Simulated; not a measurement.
# Simulated STM of Fe monolayer on V(110), started antiferromagnetic, part 2 of 3

Aim: Tersoff-Hamann images and vacuum spectra of Fe monolayer on V(110), started antiferromagnetic.

Plane-wave DFT, PBE, built-in PAW (the session's first sound run).

So far: The starting structure; Relaxing the slab.

In doubt: warnings of the run leave room for a lower electronic state, so energies may not be the lowest and differences between runs may mislead.

### Step 2. Relaxing the slab (continued)

Site moment by atom:

```csv
atom,site moment (μB)
V1,-0.06
V2,0.06
V3,0.03
V4,-0.03
V5,0.12
V6,-0.12
V7,-0.43
V8,0.43
Fe9,1.97
Fe10,-1.97
```

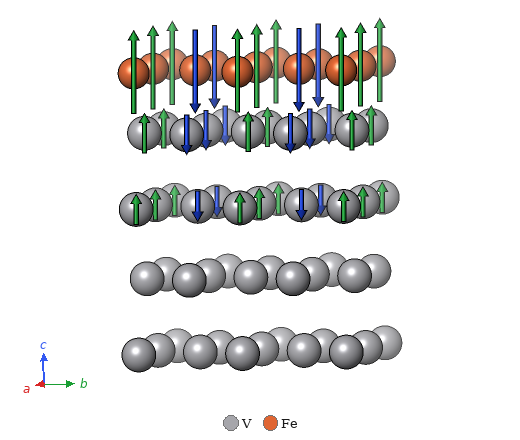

Site moment as arrows, the longest 1.97 μB. Up and down stand for the sign. Arrows give size and sign along the axis of quantisation, drawn up and down the page. Each arrow also spans its atom, so small moments look longer than they are. The two directions have two colours. 2×2×1 cells are drawn. Some periodic images of atoms are drawn too.

The relaxation took 5 steps and lowered the energy by 0.15 eV; the largest force on the free atoms ends at 5.1e-4 eV/Å.

The work function of the upper face is 4.25 eV.

### Step 3. Band densities for the images

This step: plane-wave DFT, PBE, built-in PAW; Tersoff-Hamann images.

In the Tersoff-Hamann model the current follows the density of the states between the Fermi level and the bias, at the tip's place. That density is a faint tail, so the mesh is dense, empty bands are added and converged tightly, and narrow windows give the spectrum.

Input file input.yaml:

```yaml
crystal:
  lattice:
    - [4.2709249584, 0.0, 0.0]
    - [0.0, 3.02, 0.0]
    - [0.0, 0.0, 25.3659883008]
  atoms:
    - { symbol: V, position: [0.0, 0.0, 0.3350943752] }
    - { symbol: V, position: [0.5, 0.5, 0.3350943752] }
    - { symbol: V, position: [0.0, 0.5, 0.4192804299] }
    - { symbol: V, position: [0.5, 0.0, 0.4192804299] }
    - { symbol: V, position: [0.0, 0.0, 0.5008201198] }
    - { symbol: V, position: [0.5, 0.5, 0.5008201229] }
    - { symbol: V, position: [0.0, 0.5, 0.5849552236] }
    - { symbol: V, position: [0.5, 0.0, 0.584955225] }
    - { symbol: Fe, position: [0.0, 0.0, 0.6557136656], spin: 3.0 }
    - { symbol: Fe, position: [0.5, 0.5, 0.6557136985], spin: -3.0 }
magnetization:
  spin_polarized: true
kpoints:
  mp_grid: { grid: [14, 20, 1] }
hamiltonian:
  xc: pbe
scf:
  occupations: { method: fermi_dirac, width: 0.05 }
  convergence: { dr2_threshold: 1.0e-09 }
  n_extra_bands: 22
efield:
  axis: 3
  dipole_correction: true
  ramp_position: 0.97
  ramp_width: 0.06
output:
  band_densities:
    - { e_range: [-0.1, 0] }
    - { e_range: [-0.5, 0] }
    - { e_range: [-1.0, 0] }
    - { e_range: [0, 0.1] }
    - { e_range: [0, 0.5] }
    - { e_range: [0, 1.0] }
    - { e_range: [-2.0, -1.8] }
    - { e_range: [-1.8, -1.6] }
    - { e_range: [-1.6, -1.4] }
    - { e_range: [-1.4, -1.2] }
    - { e_range: [-1.2, -1.0] }
    - { e_range: [-1.0, -0.8] }
    - { e_range: [-0.8, -0.6] }
    - { e_range: [-0.6, -0.4] }
    - { e_range: [-0.4, -0.2] }
    - { e_range: [-0.2, 0.0] }
    - { e_range: [0.0, 0.2] }
    - { e_range: [0.2, 0.4] }
    - { e_range: [0.4, 0.6] }
    - { e_range: [0.6, 0.8] }
    - { e_range: [0.8, 1.0] }
    - { e_range: [1.0, 1.2] }
    - { e_range: [1.2, 1.4] }
    - { e_range: [1.4, 1.6] }
    - { e_range: [1.6, 1.8] }
    - { e_range: [1.8, 2.0] }
  band_residual_tolerance: 0.0001
  dos: { projected: true, e_range: [-5, 4] }
  write_potential: true
  write_density: true
  volumetric_format: npy
```

Run with:

```bash
$ dft run input.yaml --threads 4 --pin off --max-ram 6144MiB --backend cpu --events-out ev --progress --plain --runs-dir out
```

Numbers of over 12 decimals in the logs are rounded to 6 here.

What it wrote:

```text
[...]
Crystal: 10 atoms, lattice volume = 327.175 Å³
Basis set: ecut = 420 eV, 6325 PW (Γ)
Bands: 90, of which v1, the nominal top of the filled ones, is band 68 counted from 1 (67 counted from 0)
Symmetry: 4 space group operations
k-points: 88 of 280
[...]
Starting moments: Σ|m| = 6 μB on 2 of 10 sites
[...]
SCF iter   1: F=—  HF=-32267.013606 eV  |F-HF|=—  |Δ(HF+E_count)|=         —  Δρ=4.25e-2 (↑4.25e-2 ↓4.25e-2)  dr2=2.17e2  dr2_m=1.52e-1  M=-0.000 μB ∫|m|=6.416 μB  β_m=0.30  ethr=3.10e-3  p=0.000 e·Å  D=2.46e-6 V/Å  ΔV_dip=-0.00 eV  dr2_dipole=2.54e0  V_vac-E_F(+/−)=9.08/9.08 eV  ⟨swp⟩=8.5  Hψ=71874  notcnv=0  defer=23
[...]
SCF iter  22: F=-32256.460629 eV  HF=-32256.460629 eV  |F-HF|=1.93e-10  |Δ(HF+E_count)|=  9.09e-11  Δρ=7.47e-8 (↑7.28e-8 ↓7.47e-8)  dr2=6.22e-11  dr2_m=3.23e-12  M=-0.000 μB ∫|m|=6.002 μB  ethr=1.00e-12  p=0.042 e·Å  D=2.33e-2 V/Å  ΔV_dip=-0.59 eV  dr2_dipole=3.50e-12  V_vac-E_F(+/−)=4.23/4.82 eV  ⟨swp⟩=13.5  Hψ=64782  notcnv=0
SCF 1 converged in 22 iterations: F = -32256.460629 eV  dr2 = 6.22e-11
[...]
NSCF: frozen V_eff on 44 k-points
efield: sawtooth ramp at fractional position 0.9700 (kept from the solve that this one continues, or follows in the run), width 0.0600; the density the first Hamiltonian is built on has a dipole p = 0.042 e·Å; the dipole correction subtracts the counter field D = 2.33e-2 V/Å, which shifts the + side's vacuum level by -0.59 eV against the − side's; the planar-averaged density in the ramp window peaks in size at 1.9e-5 e/Å³
SCF converged after 22 iterations
Magnetization: -0.0000 μB (68.0000 up, 68.0000 down)
Absolute magnetization: 6.0022 μB (∫|ρ↑−ρ↓|, with the PAW one-centre terms)
[...]
Per-site moments (μB) at R_I (Å): [(-0.085088, 1.078851), (0.085089, 1.078851), (0.030285, 1.056363), (-0.030285, 1.056363), (0.131966, 1.056363), (-0.131965, 1.056363), (-0.438135, 0.967540), (0.438136, 0.967540), (1.993825, 0.967540), (-1.993831, 0.967540)]
Free energy (F): -32256.460629 eV
[...]
Internal energy: -32256.338459 eV  (E = F + TS)
E sigma→0 (E₀):  -32256.399544 eV
Entropy (-TS):   -0.122170 eV (-12.217 meV/atom)
Fermi energy:    4.198152 eV
Dipole field:    D = 0.023274 V/Å  (p = 0.042081 e·Å, saw-weighted, corrected)
Work function:   Φ+ = 4.2313 eV   Φ− = 4.8217 eV
[...]
--- Band table (eV; the first three rows and the last of 176) ---
  k-point 0 ↑: bands = [... 64 lower, 4.3010, 4.4147, 4.4239, 4.5661, 4.6237, 4.7017, 4.8645, 5.1238, ... 18 higher]
  k-point 1 ↑: bands = [... 64 lower, 4.2853, 4.3675, 4.4068, 4.5499, 4.5709, 4.6996, 4.8587, 4.9452, ... 18 higher]
  k-point 2 ↑: bands = [... 64 lower, 4.2292, 4.2345, 4.3672, 4.4086, 4.5259, 4.6700, 4.7632, 4.8162, ... 18 higher]
  k-point 87 ↓: bands = [... 64 lower, 3.8280, 4.2678, 4.4426, 4.4617, 4.7038, 4.7589, 4.8687, 4.8956, ... 18 higher]
--- Band densities, each state counted as filled ---
  window                                       electrons  max residual (eV)  cut levels
  e_range: [-0.1, 0]                 0.714286 + 0.714286             3.4e-6           0
  e_range: [-0.5, 0]                 4.217857 + 4.217857             3.4e-6           0
  e_range: [-1, 0]                   8.925000 + 8.925000             3.4e-6           0
  e_range: [0, 0.1]                  0.739286 + 0.739286             4.7e-6           0
  e_range: [0, 0.5]                  3.603571 + 3.603571             1.2e-5           0
  e_range: [0, 1]                    6.032143 + 6.032143             4.8e-5           0
  e_range: [-2, -1.8]                0.946429 + 0.946429             3.1e-6           0
  e_range: [-1.8, -1.6]              1.160714 + 1.160714             3.1e-6           0
  e_range: [-1.6, -1.4]              1.392857 + 1.392857             3.0e-6           0
  e_range: [-1.4, -1.2]              1.385714 + 1.385714             2.9e-6           0
  e_range: [-1.2, -1]                2.267857 + 2.267857             3.0e-6           0
  e_range: [-1, -0.8]                1.892857 + 1.892857             2.8e-6           0
  e_range: [-0.8, -0.6]              1.846429 + 1.846429             3.0e-6           0
  e_range: [-0.6, -0.4]              1.807143 + 1.807143             2.7e-6           0
  e_range: [-0.4, -0.2]              1.853571 + 1.853571             2.5e-6           0
  e_range: [-0.2, 0]                 1.525000 + 1.525000             3.4e-6           0
  e_range: [0, 0.2]                  1.485714 + 1.485714             8.5e-6           0
  e_range: [0.2, 0.4]                1.510714 + 1.510714             1.1e-5           0
  e_range: [0.4, 0.6]                1.214286 + 1.214286             4.6e-5           0
  e_range: [0.6, 0.8]                0.825000 + 0.825000             4.8e-5           0
  e_range: [0.8, 1]                  0.996429 + 0.996429             4.2e-5           0
  e_range: [1, 1.2]                  1.178571 + 1.178571             4.7e-5           0
  e_range: [1.2, 1.4]                1.189286 + 1.189286             4.5e-5           0
  e_range: [1.4, 1.6]                1.350000 + 1.350000             4.3e-5           0
  e_range: [1.6, 1.8]                1.628571 + 1.628571             5.0e-5           0
  e_range: [1.8, 2]                  1.853571 + 1.853571             3.5e-5           0
```

Wall time 9.5 min (4 threads of Arm Neoverse V1, shared host); peak memory 4.9 GiB; 38 min of CPU time.

Numbers from this step:

```
energy at zero smearing        : -32256.3995 eV
work function, upper face      : 4.231 eV
work function, lower face      : 4.822 eV
dipole along the normal        : 0.04208 e·Å
decay constant at -0.1 V       : 1.164 Å⁻¹
decay constant at -0.5 V       : 1.180 Å⁻¹
decay constant at -1 V         : 1.193 Å⁻¹
decay constant at +0.1 V       : 1.131 Å⁻¹
decay constant at +0.5 V       : 1.031 Å⁻¹
decay constant at +1 V         : 1.005 Å⁻¹
step between the vacuum levels : -0.5904 eV
```

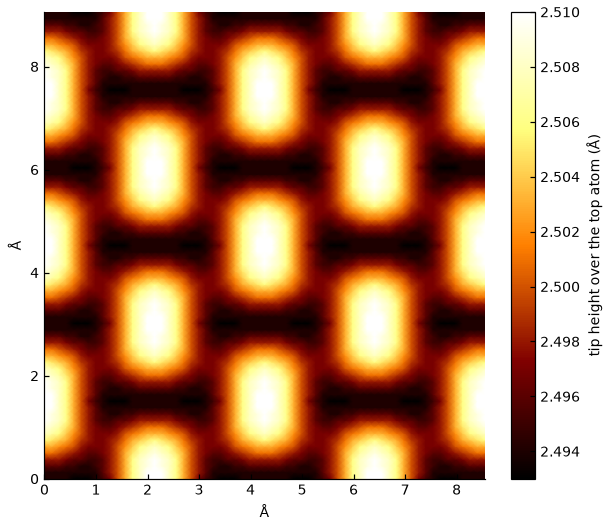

Tip height over the top atom over a1 and a2. Constant current at the density 1.621e-04 e/Å^3, sample bias +0.1 V. The cell is repeated, with its origin at the lower left corner.

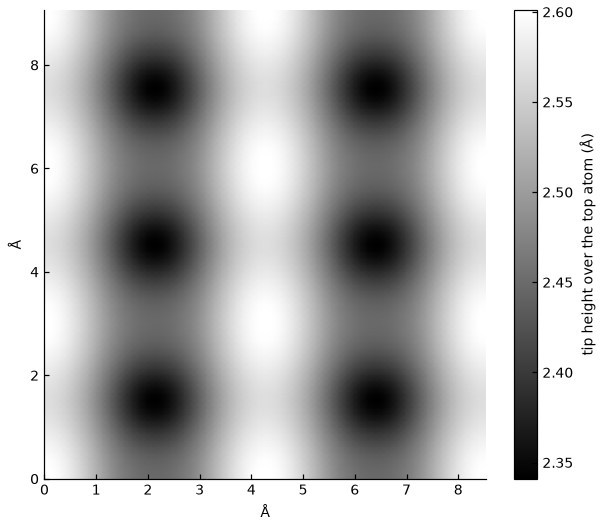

Tip height over the top atom over a1 and a2. Constant current at the density 1.621e-04 e/Å^3, sample bias +0.1 V, tip polarisation 0.4 along the up spin. The cell is repeated, with its origin at the lower left corner.

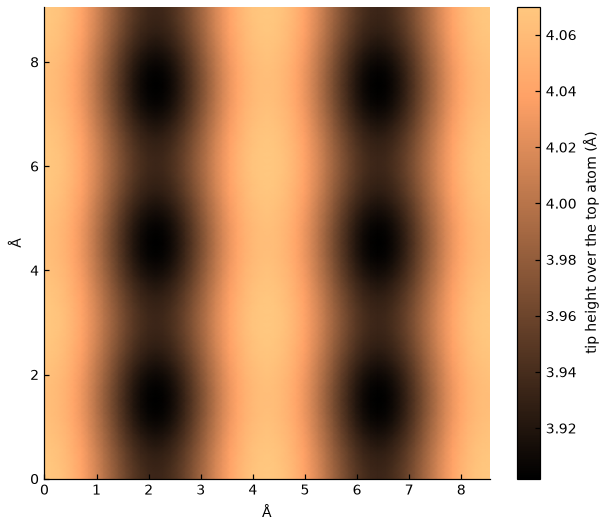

Tip height over the top atom over a1 and a2. Constant current at the density 5.676e-06 e/Å^3, sample bias +0.1 V, tip polarisation 0.4 along the up spin. The cell is repeated, with its origin at the lower left corner.

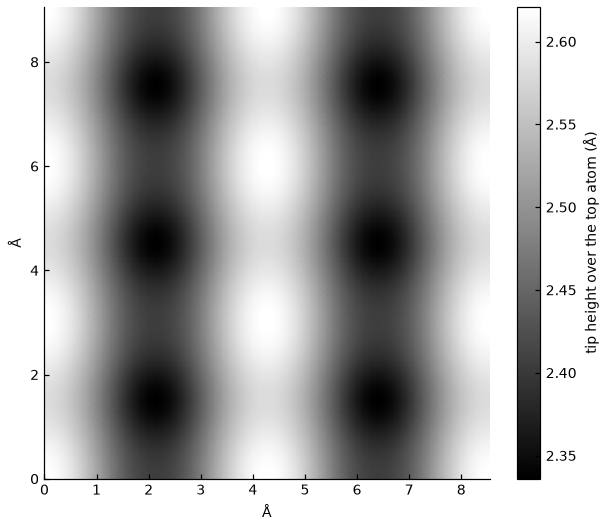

Tip height over the top atom over a1 and a2. Constant current at the density 1.543e-04 e/Å^3, sample bias -0.1 V, tip polarisation 0.4 along the up spin. The cell is repeated, with its origin at the lower left corner.

The density is 1.8e-5 e/Å³ all over the map of a1 and a2.

The local density of states 4 A over the top atom by energy, zero at the Fermi level; values in e/(Å³ eV):

```csv
energy (eV),mean over the cell,over the first top atom,over the second top atom,over Fe (atom 9),over V (atom 7)
-1.90,8.7e-6,8.4e-6,8.4e-6,8.4e-6,8.9e-6
-1.70,2.1e-5,2.0e-5,2.0e-5,2.0e-5,2.1e-5
-1.50,9.2e-5,9.3e-5,9.3e-5,9.3e-5,9.1e-5
-1.30,8.0e-6,7.6e-6,7.6e-6,7.6e-6,8.2e-6
-1.10,2.2e-5,2.2e-5,2.2e-5,2.2e-5,2.2e-5
-0.90,1.7e-5,1.6e-5,1.6e-5,1.6e-5,1.6e-5
-0.70,2.0e-5,1.9e-5,1.9e-5,1.9e-5,2.0e-5
-0.50,2.6e-5,2.5e-5,2.5e-5,2.5e-5,2.6e-5
-0.30,2.9e-5,2.9e-5,2.9e-5,2.9e-5,2.9e-5
-0.10,5.1e-5,5.1e-5,5.1e-5,5.1e-5,5.1e-5
-0.05,5.1e-5,5.1e-5,5.1e-5,5.1e-5,5.1e-5
0.05,5.7e-5,5.6e-5,5.6e-5,5.6e-5,5.7e-5
0.10,5.4e-5,5.3e-5,5.3e-5,5.3e-5,5.5e-5
0.30,1.3e-4,1.3e-4,1.3e-4,1.3e-4,1.3e-4
0.50,1.6e-4,1.6e-4,1.6e-4,1.6e-4,1.6e-4
0.70,1.1e-4,1.1e-4,1.1e-4,1.1e-4,1.1e-4
0.90,2.1e-4,2.1e-4,2.1e-4,2.1e-4,2.0e-4
1.10,4.1e-4,4.2e-4,4.2e-4,4.2e-4,4.1e-4
1.30,2.6e-4,2.7e-4,2.7e-4,2.7e-4,2.6e-4
1.50,2.3e-4,2.3e-4,2.3e-4,2.3e-4,2.2e-4
1.70,1.5e-4,1.5e-4,1.5e-4,1.5e-4,1.4e-4
1.90,1.4e-4,1.5e-4,1.5e-4,1.5e-4,1.4e-4
```

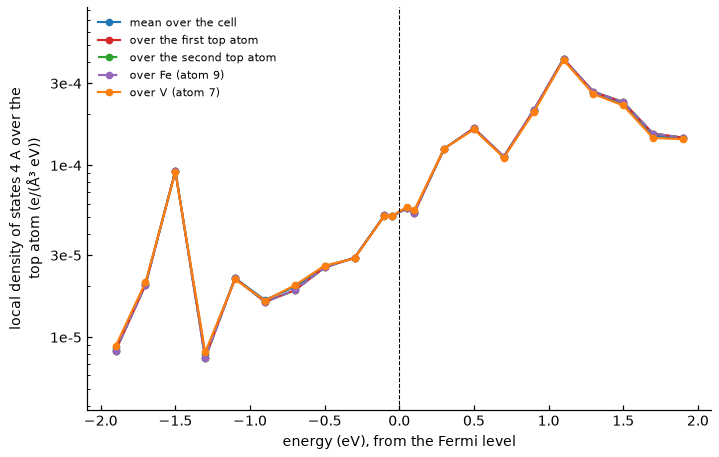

Local density of states 4 A over the top atom, plotted against energy.

The spin polarisation of the vacuum states at 4 A by energy, zero at the Fermi level:

```csv
energy (eV),mean over the cell,over the first top atom,over the second top atom,over Fe (atom 9),over V (atom 7)
-1.90,1.3e-6,-0.305,0.305,-0.305,-0.237
-1.70,-7.2e-7,-0.0726,0.0726,-0.0726,-0.173
-1.50,1.1e-6,0.136,-0.136,0.136,0.0782
-1.30,1.6e-6,0.496,-0.496,0.496,0.345
-1.10,1.3e-6,0.566,-0.566,0.566,0.434
-0.90,-8.2e-7,0.554,-0.554,0.554,0.474
-0.70,1.4e-7,0.220,-0.220,0.220,0.101
-0.50,7.7e-7,0.249,-0.249,0.249,0.125
-0.30,7.2e-7,0.571,-0.571,0.571,0.441
-0.10,2.1e-6,0.522,-0.522,0.522,0.425
-0.05,2.5e-6,0.519,-0.519,0.519,0.430
0.05,1.6e-6,0.467,-0.467,0.467,0.361
0.10,-1.4e-8,0.439,-0.439,0.439,0.280
0.30,-7.6e-7,0.108,-0.108,0.108,0.0758
0.50,-2.5e-7,0.0325,-0.0325,0.0325,0.0312
0.70,-1.4e-6,-0.0904,0.0904,-0.0904,-0.0579
0.90,-5.1e-8,-0.119,0.119,-0.119,-0.0748
1.10,-7.7e-7,-0.0599,0.0599,-0.0599,-0.0573
1.30,4.3e-7,-0.0860,0.0860,-0.0860,-0.117
1.50,3.7e-9,-0.201,0.201,-0.201,-0.195
1.70,3.2e-7,-0.156,0.156,-0.156,-0.134
1.90,-6.2e-7,-0.114,0.114,-0.114,-0.0950
```

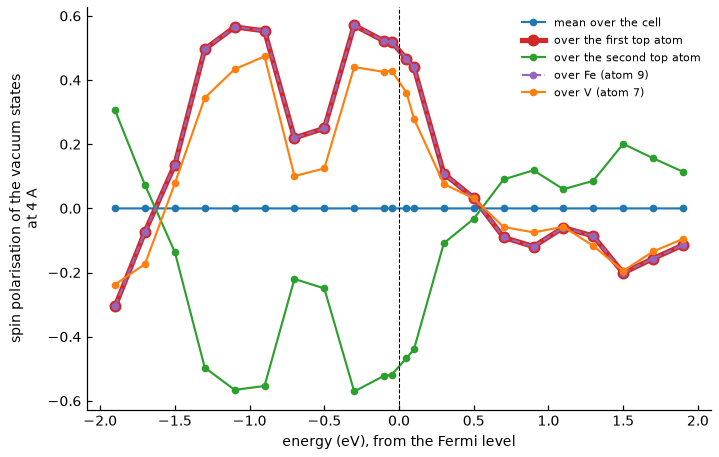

Spin polarisation of the vacuum states at 4 A against energy.

States from -1 to 0 eV. The planar mean of the window's density by height over the top atom:

```csv
height over the top atom (Å),planar mean of the window's density (e/Å³)
1.50,0.00887
1.75,0.00520
2.00,0.00299
2.25,0.00170
2.50,9.6e-4
2.75,5.4e-4
3.00,3.0e-4
3.25,1.7e-4
3.50,9.3e-5
3.75,5.2e-5
4.00,2.8e-5
4.25,1.6e-5
4.50,8.5e-6
4.75,4.7e-6
5.00,2.6e-6
5.25,1.4e-6
5.50,7.6e-7
5.75,4.1e-7
6.00,2.3e-7
6.25,1.2e-7
6.50,6.8e-8
6.75,3.7e-8
7.00,2.1e-8
```

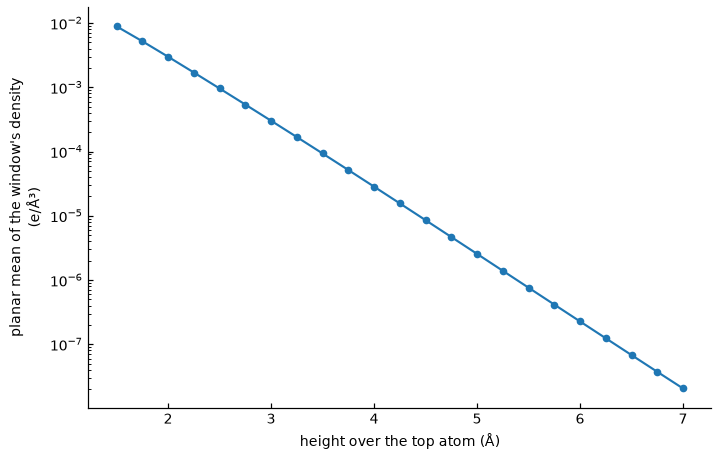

Planar mean of the window's density against height over the top atom.

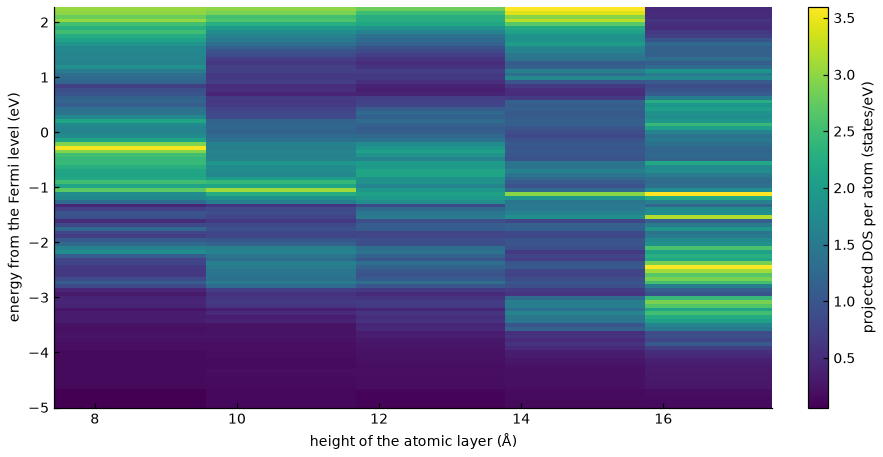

Projected DOS per atom over height of the atomic layer and energy from the Fermi level. Layers: V2 V2 V2 V2 Fe2 from below.

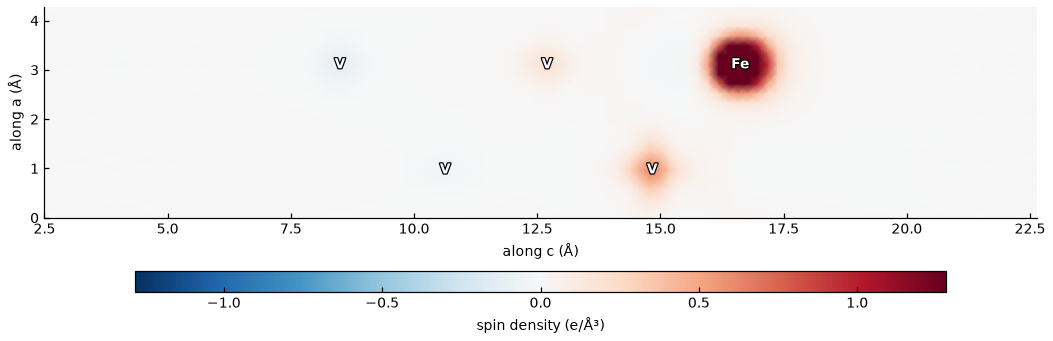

Spin density in the ca plane at fractional y = 0.000, with atoms of V and Fe within 0.2 Å of it. The map starts off the cell's origin, so that atoms lie inside it. The far vacuum is left out of the map.

(Continued in part 3 of 3.)

[Logs are printed without paths, hosts, clocks, repeated set-up lines and the standing remarks that a program may print on its own settings, such as how far it seeks lower states.]

[Hosts, paths, dates, database ids (printed as entryN), source tags and the programs' standing remarks are cut or masked in the printed files.]
